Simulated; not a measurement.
# AuS3: a trial structure relaxed, part 2 of 4

Where does AuS3 go from the start given, Ni3Sn (D0_19) type (P6_3/mmc, No. 194)?

DFT PBE, scalar-relativistic, plane waves, PAW.

**3. A loose first relaxation**

input.yaml

```yaml
crystal:
  lattice:
    - [6.1971419668, 0.0, 0.0]
    - [-3.0985709834, 5.3668823741, 0.0]
    - [0.0, 0.0, 4.9741625998]
  atoms:
    - { symbol: S, position: [0.833, 0.666, 0.25] }
    - { symbol: S, position: [0.167, 0.833, 0.75] }
    - { symbol: S, position: [0.334, 0.167, 0.25] }
    - { symbol: S, position: [0.167, 0.334, 0.75] }
    - { symbol: S, position: [0.833, 0.167, 0.25] }
    - { symbol: S, position: [0.666, 0.833, 0.75] }
    - { symbol: Au, position: [0.3333333333, 0.6666666667, 0.25] }
    - { symbol: Au, position: [0.6666666667, 0.3333333333, 0.75] }
basis:
  ecutwfc: 420
kpoints:
  mp_grid: { grid: [3, 3, 4] }
hamiltonian:
  xc: pbe
scf:
  occupations: { method: gaussian, width: 0.1 }
  lower_state_search: "off"
output:
  forces: true
  stress: true
  eigenvalues: true
relax:
  adjacent_minimum: "off"
  f_tol: 0.04
  max_steps: 70
  cell: { stress_tol: 0.4 }
```

Started as:

```bash
$ dft run input.yaml --threads 1 --pin off --max-ram 2560MiB --backend cpu --events-out ev --progress --plain --runs-dir out
```

Log:

```text
Warning: RAYON_NUM_THREADS=1 ignored (pool sized by the plan → 1); use --threads N
Engine: dft, x86_64-unknown-linux-gnu
Pseudopotentials: kind: paw
Pseudopotential: S, paw, valence charge 6, recommended cutoff 420 eV (normal), S.paw
Pseudopotential: Au, paw, valence charge 19, recommended cutoff 420 eV (normal), Au.paw
Functional definition: PBE
  parameter kappa = 0.804
  parameter beta = 0.06672455060314922
  exchange = pbe_x(kappa = kappa, mu = beta*pi^2/3)
  correlation = pbe_c(beta = beta)
Crystal: 8 atoms, lattice volume = 165.437 Å³
Basis set: ecut = 420 eV, 3239 PW (Γ), exchange–correlation on 90×90×72 points (8 copies of the dense FFT grid, shifted against one another)
Bands: 45, of which v1, the nominal top of the filled ones, is band 37 counted from 1 (36 counted from 0)
Symmetry: 24 space group operations
Space group: P63/mmc (ITA 194), of the structure as read, at distance tolerance 5.5e-5 Å
k-points: 9 of 36
Non-local potential: S, projectors of the file, l = 0: 2, l = 1: 2, l = 2: 2
Non-local potential: Au, projectors of the file, l = 0: 3, l = 1: 2, l = 2: 2, l = 3: 1
PAW form: soft (Blöchl's): semilocal exchange-correlation on the pseudo side does not see the compensation charge
PAW one-centre angular grid: S, 110 points (default); XC on 64 Gauss nodes
PAW one-centre angular grid: Au, 590 points (default); XC on 64 Gauss nodes
Initial density: superposition of atomic densities (neutral atoms: chi_scale 0, normalization atom), corrected by the library's trained network
Initial wavefunctions: pseudopotential atomic-orbital guess
Functional: x = pbe(κ = 0.804, μ = 0.2195149727645171), c = pbe(β = 0.06672455060314922)
SCF iter   1: F=—  HF=-31701.484625 eV  |F-HF|=—  |Δ(HF+E_count)|=         —  Δρ=3.28e-3  dr2=1.76e-2  ethr=1.77e-3  ⟨swp⟩=7.3  Hψ=1566  notcnv=0
preconditioner: auto → Kerker (q_TF=auto, 2.386 Å⁻¹)  [metal: Δε(μ)=0.072 eV  Ē_g=6.244 eV  σ=0.100 eV  W_gap=0.38  n_scr=32 (ndim 8)  ℏωp=22.0 eV  f_vac=0.000  D(μ)=6.93/eV (n_scr^D=58)]
SCF iter   2: F=—  HF=-31701.483879 eV  |F-HF|=—  |Δ(HF+E_count)|=   7.47e-4  Δρ=1.77e-3  dr2=6.16e-3  ethr=2.38e-5  ⟨swp⟩=1.8  Hψ=523  notcnv=0
SCF iter   3: F=—  HF=-31701.483173 eV  |F-HF|=—  |Δ(HF+E_count)|=   7.06e-4  Δρ=3.14e-4  dr2=1.67e-4  ethr=8.32e-6  ⟨swp⟩=2.1  Hψ=623  notcnv=0
SCF iter   4: F=—  HF=-31701.483182 eV  |F-HF|=—  |Δ(HF+E_count)|=   9.14e-6  Δρ=8.10e-5  dr2=1.33e-5  ethr=2.25e-7  ⟨swp⟩=2.7  Hψ=697  notcnv=0
SCF iter   5: F=—  HF=-31701.483587 eV  |F-HF|=—  |Δ(HF+E_count)|=   4.05e-4  Δρ=1.95e-5  dr2=5.51e-7  ethr=1.80e-8  ⟨swp⟩=2.7  Hψ=688  notcnv=0
SCF iter   6: F=-31701.483588 eV  HF=-31701.483588 eV  |F-HF|=2.27e-8  |Δ(HF+E_count)|=   4.09e-7  Δρ=4.93e-6  dr2=5.41e-8  ethr=1.35e-10  ⟨swp⟩=8.4  Hψ=1647  notcnv=0
SCF 1 converged in 6 iterations: F = -31701.483588 eV  dr2 = 5.41e-8
relax step   1: F+E_penalty+E_count = -31701.48358754 eV  Δ(F+E_penalty+E_count) = +0.000e0 eV  max|allowed force component| = 4.506e-1 eV/Å  Δτ_max = 0.0000 Å  P = -10.315 GPa  Ω = 165.437 Å³  (6 SCF iters, dr2 threshold 1.00e-7 eV, accepted)
Crystal: 8 atoms, lattice volume = 146.967 Å³
Basis set: ecut = 420 eV, 2877 PW (Γ), exchange–correlation on 90×90×72 points (8 copies of the dense FFT grid, shifted against one another)
Initial density: handed on by an earlier stage of this run
Initial wavefunctions: those handed on with the density
iter 1 solved again at ethr=2.43e-4 eV; its pass at ethr=3.10e-3 eV (dr2=1.80e-1 eV) is discarded
SCF iter   1: F=—  HF=-31702.624664 eV  |F-HF|=—  |Δ(HF+E_count)|=         —  Δρ=7.96e-3  dr2=1.88e-1  ethr=2.43e-4  ⟨swp⟩=1.0  Hψ=1807  notcnv=0
preconditioner: auto → Resta (q_TF=auto, 2.433 Å⁻¹)  ε∞=12.8  [insulator: Δε(μ)=0.145 eV  Ē_g=6.803 eV  σ=0.100 eV  W_gap=0.59  n_scr=32 (ndim 8)  ℏωp=23.3 eV  f_vac=0.000  D(μ)=2.77/eV (n_scr^D=20)  ε∞_Penn≈12.8]
SCF iter   2: F=—  HF=-31702.597932 eV  |F-HF|=—  |Δ(HF+E_count)|=   2.67e-2  Δρ=3.68e-3  dr2=4.47e-2  ethr=2.43e-4  ⟨swp⟩=1.0  Hψ=405  notcnv=0
SCF iter   3: F=—  HF=-31702.589759 eV  |F-HF|=—  |Δ(HF+E_count)|=   8.17e-3  Δρ=6.47e-4  dr2=8.53e-4  ethr=6.05e-5  ⟨swp⟩=2.4  Hψ=562  notcnv=0
SCF iter   4: F=—  HF=-31702.589641 eV  |F-HF|=—  |Δ(HF+E_count)|=   1.18e-4  Δρ=9.12e-5  dr2=1.24e-5  ethr=1.15e-6  ⟨swp⟩=2.7  Hψ=729  notcnv=0
SCF iter   5: F=—  HF=-31702.589759 eV  |F-HF|=—  |Δ(HF+E_count)|=   1.19e-4  Δρ=2.17e-5  dr2=5.55e-7  ethr=1.08e-9  ⟨swp⟩=4.3  Hψ=1928  notcnv=0
SCF iter   6: F=-31702.589759 eV  HF=-31702.589760 eV  |F-HF|=7.80e-9  |Δ(HF+E_count)|=   1.72e-8  Δρ=4.83e-6  dr2=2.25e-8  ethr=7.50e-10  ⟨swp⟩=2.0  Hψ=1469  notcnv=0
SCF 2 converged in 6 iterations: F = -31702.589759 eV  dr2 = 2.25e-8
relax step   2: F+E_penalty+E_count = -31702.58975949 eV  Δ(F+E_penalty+E_count) = -1.106e0 eV  max|allowed force component| = 3.997e-1 eV/Å  Δτ_max = 0.0456 Å  P = -5.211 GPa  Ω = 146.967 Å³  energy of the carried Pulay correction = +1.580e-3 eV  (6 SCF iters, dr2 threshold 8.00e-7 eV, accepted)
Crystal: 8 atoms, lattice volume = 136.445 Å³
Basis set: ecut = 420 eV, 2679 PW (Γ), exchange–correlation on 90×90×72 points (8 copies of the dense FFT grid, shifted against one another)
iter 1 solved again at ethr=1.72e-4 eV; its pass at ethr=3.10e-3 eV (dr2=1.28e-1 eV) is discarded
SCF iter   1: F=—  HF=-31702.993100 eV  |F-HF|=—  |Δ(HF+E_count)|=         —  Δρ=7.45e-3  dr2=1.29e-1  ethr=1.72e-4  ⟨swp⟩=1.0  Hψ=1883  notcnv=0
preconditioner: auto → Resta (q_TF=auto, 2.464 Å⁻¹)  ε∞=11.9  [insulator: Δε(μ)=0.227 eV  Ē_g=7.320 eV  σ=0.100 eV  W_gap=0.71  n_scr=32 (ndim 8)  ℏωp=24.2 eV  f_vac=0.000  D(μ)=3.41/eV (n_scr^D=26)  ε∞_Penn≈11.9]
SCF iter   2: F=—  HF=-31702.974455 eV  |F-HF|=—  |Δ(HF+E_count)|=   1.86e-2  Δρ=3.47e-3  dr2=2.92e-2  ethr=1.72e-4  ⟨swp⟩=1.0  Hψ=405  notcnv=0
SCF iter   3: F=—  HF=-31702.969306 eV  |F-HF|=—  |Δ(HF+E_count)|=   5.15e-3  Δρ=5.72e-4  dr2=4.78e-4  ethr=3.95e-5  ⟨swp⟩=2.2  Hψ=544  notcnv=0
SCF iter   4: F=—  HF=-31702.969360 eV  |F-HF|=—  |Δ(HF+E_count)|=   5.34e-5  Δρ=8.38e-5  dr2=7.01e-6  ethr=6.46e-7  ⟨swp⟩=2.2  Hψ=728  notcnv=0
iter 5 did not close the SCF: its close was put off for the readings that it lacked (scf_convergence_deferred on its scf_iter line)
SCF iter   5: F=-31702.969360 eV  HF=-31702.969360 eV  |F-HF|=1.19e-8  |Δ(HF+E_count)|=   5.98e-7  Δρ=1.36e-5  dr2=2.08e-7  ethr=9.48e-9  ⟨swp⟩=2.3  Hψ=731  notcnv=0
SCF iter   6: F=-31702.969360 eV  HF=-31702.969360 eV  |F-HF|=1.19e-9  |Δ(HF+E_count)|=   4.72e-8  Δρ=2.57e-6  dr2=5.44e-9  ethr=2.82e-10  ⟨swp⟩=2.8  Hψ=1421  notcnv=0
SCF 3 converged in 6 iterations: F = -31702.969360 eV  dr2 = 5.44e-9
relax step   3: F+E_penalty+E_count = -31702.96936023 eV  Δ(F+E_penalty+E_count) = -3.796e-1 eV  max|allowed force component| = 9.075e-2 eV/Å  Δτ_max = 0.0650 Å  P = +1.305 GPa  Ω = 136.445 Å³  energy of the carried Pulay correction = +2.567e-3 eV  (6 SCF iters, dr2 threshold 8.00e-7 eV, accepted)
[... from here on, the SCF cycles and remarks between the steps are left out ...]
relax step   4: F+E_penalty+E_count = -31703.28253518 eV  Δ(F+E_penalty+E_count) = -3.132e-1 eV  max|allowed force component| = 6.138e-2 eV/Å  Δτ_max = 0.0529 Å  P = +3.321 GPa  Ω = 136.756 Å³  energy of the carried Pulay correction = +2.537e-3 eV  (6 SCF iters, dr2 threshold 8.00e-7 eV, accepted)
relax step   5: F+E_penalty+E_count = -31703.98972559 eV  Δ(F+E_penalty+E_count) = -7.072e-1 eV  max|allowed force component| = 5.881e-1 eV/Å  Δτ_max = 0.0486 Å  P = +4.508 GPa  Ω = 138.887 Å³  energy of the carried Pulay correction = +2.332e-3 eV  (6 SCF iters, dr2 threshold 8.00e-7 eV, accepted)
relax step   6: F+E_penalty+E_count = -31704.90666875 eV  Δ(F+E_penalty+E_count) = -9.169e-1 eV  max|allowed force component| = 4.257e-1 eV/Å  Δτ_max = 0.0264 Å  P = +1.209 GPa  Ω = 144.623 Å³  energy of the carried Pulay correction = +1.794e-3 eV  (6 SCF iters, dr2 threshold 8.00e-7 eV, accepted)
relax step   7: F+E_penalty+E_count = -31705.45690855 eV  Δ(F+E_penalty+E_count) = -5.502e-1 eV  max|allowed force component| = 3.491e-1 eV/Å  Δτ_max = 0.0384 Å  P = +2.128 GPa  Ω = 143.933 Å³  energy of the carried Pulay correction = +1.858e-3 eV  (7 SCF iters, dr2 threshold 8.00e-7 eV, accepted)
relax step   8: F+E_penalty+E_count = -31705.59005268 eV  Δ(F+E_penalty+E_count) = -1.331e-1 eV  max|allowed force component| = 2.032e-1 eV/Å  Δτ_max = 0.1831 Å  P = -2.623 GPa  Ω = 148.641 Å³  energy of the carried Pulay correction = +1.429e-3 eV  (8 SCF iters, dr2 threshold 8.00e-7 eV, accepted)
relax step   9: F+E_penalty+E_count = -31705.60982358 eV  Δ(F+E_penalty+E_count) = -1.977e-2 eV  max|allowed force component| = 7.315e-2 eV/Å  Δτ_max = 0.0419 Å  P = +1.288 GPa  Ω = 144.394 Å³  energy of the carried Pulay correction = +1.815e-3 eV  (6 SCF iters, dr2 threshold 8.00e-7 eV, accepted)
relax step  10: F+E_penalty+E_count = -31705.66948916 eV  Δ(F+E_penalty+E_count) = -5.967e-2 eV  max|allowed force component| = 1.608e-2 eV/Å  Δτ_max = 0.0366 Å  P = -0.984 GPa  Ω = 147.215 Å³  energy of the carried Pulay correction = +1.558e-3 eV  (6 SCF iters, dr2 threshold 8.00e-7 eV, accepted)
relax step  11: F+E_penalty+E_count = -31705.67820608 eV  Δ(F+E_penalty+E_count) = -8.717e-3 eV  max|allowed force component| = 1.359e-3 eV/Å  Δτ_max = 0.0092 Å  P = -0.257 GPa  Ω = 145.463 Å³  energy of the carried Pulay correction = +1.717e-3 eV  (6 SCF iters, dr2 threshold 8.00e-7 eV, accepted)
Basis set: ecut = 420 eV, 2825 PW (Γ), exchange–correlation on 96×96×48 points (8 copies of the dense FFT grid, shifted against one another)
Initial wavefunctions: pseudopotential atomic-orbital guess (no wavefunctions were taken with the density)
iter 1 solved again at ethr=2.61e-7 eV; its pass at ethr=3.10e-3 eV (dr2=1.93e-4 eV) is discarded
SCF iter   1: F=—  HF=-31705.666312 eV  |F-HF|=—  |Δ(HF+E_count)|=         —  Δρ=1.76e-3  dr2=1.54e-4  ethr=2.61e-7  ⟨swp⟩=3.0  Hψ=2465  notcnv=0
preconditioner: auto → Kerker (q_TF=auto, 2.438 Å⁻¹)  [metal: Δε(μ)=0.060 eV  Ē_g=7.852 eV  σ=0.100 eV  W_gap=0.31  n_scr=32 (ndim 8)  ℏωp=23.4 eV  f_vac=0.000  D(μ)=8.91/eV (n_scr^D=98)]
SCF iter   2: F=—  HF=-31705.685059 eV  |F-HF|=—  |Δ(HF+E_count)|=   1.87e-2  Δρ=8.94e-4  dr2=3.57e-5  ethr=2.09e-7  ⟨swp⟩=2.0  Hψ=658  notcnv=0
SCF iter   3: F=—  HF=-31705.691937 eV  |F-HF|=—  |Δ(HF+E_count)|=   6.88e-3  Δρ=9.09e-5  dr2=7.49e-7  ethr=4.82e-8  ⟨swp⟩=2.0  Hψ=664  notcnv=0
SCF iter   4: F=—  HF=-31705.692020 eV  |F-HF|=—  |Δ(HF+E_count)|=   8.27e-5  Δρ=7.54e-6  dr2=7.58e-8  ethr=1.01e-9  ⟨swp⟩=2.0  Hψ=734  notcnv=0
SCF iter   5: F=—  HF=-31705.692020 eV  |F-HF|=—  |Δ(HF+E_count)|=   9.39e-8  Δρ=1.99e-6  dr2=1.15e-8  ethr=1.02e-10  ⟨swp⟩=2.4  Hψ=640  notcnv=0
SCF iter   6: F=-31705.692020 eV  HF=-31705.692020 eV  |F-HF|=1.31e-10  |Δ(HF+E_count)|=   3.80e-9  Δρ=5.92e-7  dr2=7.35e-10  ethr=6.92e-12  ⟨swp⟩=4.4  Hψ=1396  notcnv=0
SCF 12 converged in 6 iterations: F = -31705.692020 eV  dr2 = 7.35e-10
relax step  12: F+E_penalty+E_count = -31705.69201971 eV  Δ(F+E_penalty+E_count) = -1.381e-2 eV  max|allowed force component| = 1.056e-5 eV/Å  Δτ_max = 0.0000 Å  P = -0.057 GPa  Ω = 145.463 Å³  stress off target by 1.46e-1 GPa  SCF on the basis re-selected at this cell (its energy is not comparable with the rows above)  (6 SCF iters)
basis re-selected at this cell: Δ(F+E_penalty+E_count) = -1.381e-2 eV, ΔP = +0.201 GPa vs the last step (what re-selecting the basis moved, of the pressure what is left beyond the Pulay correction that the steps carried, after the strain that the cell walked since its last selection, with what the two solves' SCF thresholds leave and, on support functions, any second-order correction that the steps lacked; it is no measure of the basis error at this ecutwfc). The dense FFT grid was sized anew with the basis: this SCF ran on 48×48×24 points, the steps before it on 45×45×36, so part of this shift can come from that change (see relax.cell in the input reference). This SCF's stress stands 1.46e-1 GPa from its target on what of the cell is left free (relax.cell.stress_tol is 4.00e-1 GPa) and its largest allowed force component is 1.06e-5 eV/Å (relax.f_tol is 4.00e-2 eV/Å): within both
SCF converged after 6 iterations
Free energy (F): -31705.692020 eV
Harris-Foulkes:  -31705.692020 eV  (|F-HF|=1.31e-10)
Internal energy: -31705.647502 eV  (E = F + TS)
E sigma→0 (E₀):  -31705.669761 eV
Entropy (-TS):   -0.044518 eV (-5.565 meV/atom)
Fermi energy:    10.320263 eV
--- Per-component energies (eV) ---
  E_band       = -675.413931
  E_kinetic    = 1831.119163
  E_local      = -6353.690525  (includes V_loc(G=0)·N_el)
  E_nonlocal   = 324.180568
  E_hartree    = 2669.468359
  E_xc         = -1030.327072
  E_vxc        = -1064.377060  (∫ρ·V_xc dr)
  E_paw        = -23013.519215  (= ΣΔE_a)
  E_vpaw       = -751.586517  (= ΣTr[D̂ρ^β])
  E_aug_tail   = 0.002794  (compensation charges beyond the density's cutoff)
  E_ewald      = -6132.881574
  E_smearing   = -0.044518  (= −TS)
  E_closure    = 0.000000  (closes the sum)
  Σ components = -31705.692020   (vs F -31705.692020, Δ=0.00e0)
--- Forces (eV/Å), atoms counted from 1 ---
  atom   1  S     -0.00000000     0.00001056    -0.00000000
  atom   2  S     -0.00000914     0.00000528     0.00000000
  atom   3  S     -0.00000914    -0.00000528     0.00000000
  atom   4  S      0.00000000    -0.00001056     0.00000000
  atom   5  S      0.00000914    -0.00000528     0.00000000
  atom   6  S      0.00000914     0.00000528    -0.00000000
  atom   7  Au     0.00000000    -0.00000000    -0.00000000
  atom   8  Au    -0.00000000     0.00000000     0.00000000
  max |Σ_I F_I| component: 1.62e-17 eV/Å
--- Stress (GPa, compression-positive) ---
       -0.011664       0.000000       0.000000
        0.000000      -0.011664       0.000000
        0.000000       0.000000      -0.146280
  P = ⅓ Tr σ = -0.0565 GPa (-0.565 kbar)
--- Band table (eV; the first three rows and the last of 9) ---
  k-point 0: bands = ["-95.3489", "-95.3489", "-46.8647", "-46.8646", "-46.7480", "-46.7480", "-46.7476", "-46.7476", "-5.3065", "-3.7723", "-3.7723", "-1.9099", "-1.9099", "-1.5792", "2.7360", "5.1420", "5.1420", "5.3010", "5.4341", "5.4341", "5.5483", "5.5483", "5.9205", "5.9896", "6.1331", "6.1331", "6.5389", "7.2317", "7.3328", "7.3328", "7.7856", "7.7856", "8.9195", "8.9195", "9.1379", "9.1379", "10.6975", "10.8410", "10.8410", "11.0101", "11.0101", "12.4516", "13.0080", "14.8187", "16.4077"]
  k-point 1: bands = ["-95.3488", "-95.3488", "-46.8709", "-46.8708", "-46.7474", "-46.7474", "-46.7472", "-46.7472", "-4.6893", "-3.3316", "-3.3316", "-1.8932", "-1.8932", "-1.7076", "3.5868", "4.0000", "4.4263", "4.4263", "4.6788", "4.6788", "5.5265", "5.5265", "5.8915", "5.9401", "5.9401", "6.1398", "6.1606", "6.1606", "6.5422", "8.2224", "8.3483", "8.3483", "8.9450", "8.9450", "9.3332", "9.5396", "9.5396", "10.8545", "11.1590", "11.1590", "11.4849", "11.4849", "12.1471", "14.4676", "16.4013"]
  k-point 2: bands = ["-95.3487", "-95.3487", "-46.8771", "-46.8771", "-46.7467", "-46.7467", "-46.7467", "-46.7467", "-3.0810", "-3.0810", "-2.3701", "-2.3701", "-2.3701", "-2.3701", "3.7646", "3.7646", "3.7646", "3.7646", "4.2960", "4.2960", "5.7371", "5.7371", "5.7371", "5.7371", "6.1809", "6.1809", "6.5294", "6.5294", "6.5294", "6.5294", "7.2330", "7.2330", "8.3244", "8.3244", "10.1772", "10.1772", "10.1772", "10.1772", "11.5884", "11.5884", "11.5884", "11.5884", "13.8302", "13.8302", "16.2967"]
  k-point 8: bands = ["-95.3487", "-95.3487", "-46.8771", "-46.8771", "-46.7467", "-46.7467", "-46.7467", "-46.7467", "-2.7994", "-2.7994", "-2.6678", "-2.6678", "-2.3988", "-2.3988", "3.5186", "3.5186", "4.0654", "4.0654", "4.1024", "4.1024", "5.1734", "5.1734", "5.9327", "5.9327", "6.5620", "6.5620", "7.0026", "7.0026", "7.0393", "7.0393", "7.3173", "7.3173", "8.8879", "8.8879", "9.4081", "9.4081", "10.1228", "10.1228", "10.4155", "10.4155", "10.9423", "10.9423", "13.4716", "13.4716", "16.2371"]
--- Relaxed structure (11 steps of the walk, 11 accepted, 1 SCFs on fresh bases) ---
  F+E_penalty+E_count = -31705.69201971 eV   max|allowed force component| = 1.056e-5 eV/Å   (the final SCF, on the basis selected at the relaxed cell)
  cell:  # Å, volume = 145.4633 Å³
    - [6.979930315942471, 0.0, 0.0]
    - [-3.4899651579712354, 6.044796970251324, 0.0]
    - [0.0, 0.0, 3.4476293430599956]
  atoms:
    - { symbol: S, position: [0.829865035747149, 0.6597300714942983, 0.25] }
    - { symbol: S, position: [0.17013496425285082, 0.829865035747149, 0.75] }
    - { symbol: S, position: [0.3402699285057017, 0.17013496425285085, 0.25] }
    - { symbol: S, position: [0.17013496425285085, 0.3402699285057017, 0.75] }
    - { symbol: S, position: [0.8298650357471488, 0.17013496425285085, 0.25] }
    - { symbol: S, position: [0.6597300714942984, 0.829865035747149, 0.75] }
    - { symbol: Au, position: [0.3333333333333333, 0.6666666666666667, 0.25] }
    - { symbol: Au, position: [0.6666666666666667, 0.3333333333333333, 0.75] }
```

Wall time 25 s (1 thread of Intel Xeon 6975P-C (Granite Rapids), shared host); peak memory 0.46 GiB.

Step by step:

```
step  energy from step 1 (eV/cell)  largest force component (eV/Å)  pressure (GPa)  volume (Å³)
   1                        0.0000                          0.4506          -10.32       165.44
   2                       -1.1062                          0.3997           -5.21       146.97
   3                       -1.4858                          0.0908            1.31       136.44
   4                       -1.7989                          0.0614            3.32       136.76
   5                       -2.5061                          0.5881            4.51       138.89
   6                       -3.4231                          0.4257            1.21       144.62
   7                       -3.9733                          0.3491            2.13       143.93
   8                       -4.1065                          0.2032           -2.62       148.64
   9                       -4.1262                          0.0731            1.29       144.39
  10                       -4.1859                          0.0161           -0.98       147.21
  11                       -4.1946                          0.0014           -0.26       145.46
  12                       -4.2084                          0.0000           -0.06       145.46
```

Step 1 is the start. Step 12 repeats the geometry before it on a plane-wave basis chosen anew for that cell, so its energy need not be comparable with the rows above.

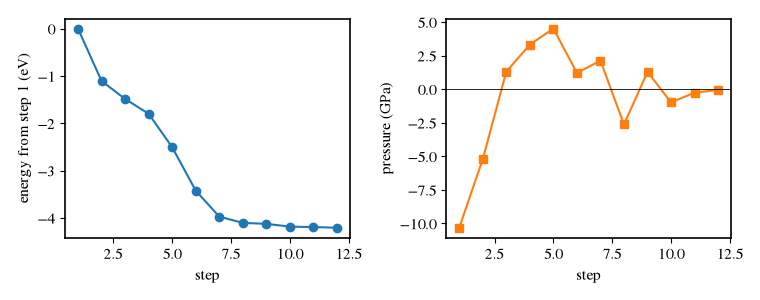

Energy and pressure along the relaxation.

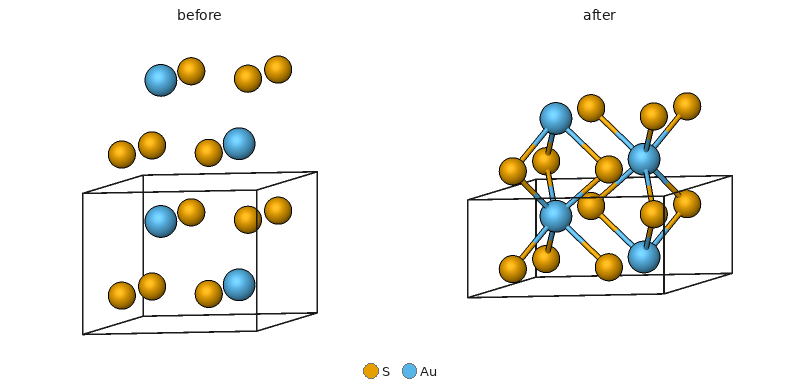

Before and after, at one scale.

|  | before | after | change |
| --- | --- | --- | --- |
| a (Å) | 6.197 | 6.980 | +12.6 % |
| b (Å) | 6.197 | 6.980 | +12.6 % |
| c (Å) | 4.974 | 3.448 | -30.7 % |
| volume (Å³/atom) | 20.68 | 18.18 | -12.1 % |
| shortest distance (Å) | 3.062 | 2.620 | -14.4 % |
| space group (0.01 Å) | P6_3/mmc | P6_3/mmc | same |

Forces and stress were held to the start's 24 operations: a distortion of lower symmetry was not tested.

[end of part 2 of 4]
